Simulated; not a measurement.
```json
{"atom": "C", "x (Å)": "-1.7909", "y (Å)": "0.7836", "z (Å)": "0.2955"}
{"atom": "C", "x (Å)": "-1.0625", "y (Å)": "-0.0894", "z (Å)": "1.3068"}
{"atom": "Se", "x (Å)": "0.4058", "y (Å)": "0.8449", "z (Å)": "2.2660"}
{"atom": "H", "x (Å)": "-2.2049", "y (Å)": "1.6750", "z (Å)": "0.7702"}
{"atom": "H", "x (Å)": "-2.6123", "y (Å)": "0.2244", "z (Å)": "-0.1657"}
{"atom": "H", "x (Å)": "-1.1191", "y (Å)": "1.1096", "z (Å)": "-0.5021"}
{"atom": "H", "x (Å)": "-0.6381", "y (Å)": "-0.9818", "z (Å)": "0.8483"}
{"atom": "H", "x (Å)": "-1.7270", "y (Å)": "-0.4112", "z (Å)": "2.1103"}
{"atom": "H", "x (Å)": "1.2116", "y (Å)": "1.0766", "z (Å)": "1.0550"}
```

Geometry: B3LYP-D3(BJ)/6-311G**.

All numbers below come from an electronic-structure code, isolated molecule in a Gaussian basis; Kohn-Sham density functional theory, functional PBE0.

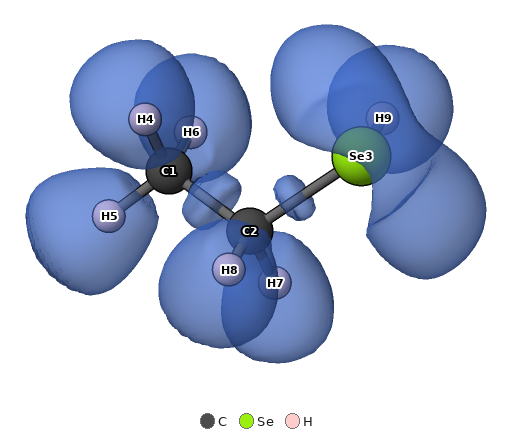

C2H6Se (SMILES CC[SeH]). Isosurface of the ELF at 0.8 (blue), seen at a tilt. Core shells and regions of very low density are left out.

Where are the electrons localised?

Answer. The surface consists of one region between bonded C–C atoms (shared pairs), one region between bonded C–Se atoms (shared pairs), six regions around hydrogen nuclei and one region wrapped around Se (its valence shell).

Values along some short contacts:
C–C (1.52 Å): the ELF peaks at about 0.95 between the atoms: a shared electron pair. C–Se (1.99 Å): the ELF peaks at about 0.90 between the atoms, as expected for a covalent bond.

The run behind this (9 atoms in its input) took 4.2 s of wall time on 2 threads of Arm Neoverse V2. The command was `dft run input.yaml --threads 2 --pin off --max-ram 4350MiB --events-out events.jsonl --progress --plain --runs-dir runs`. The host was shared, and the program was a development build.
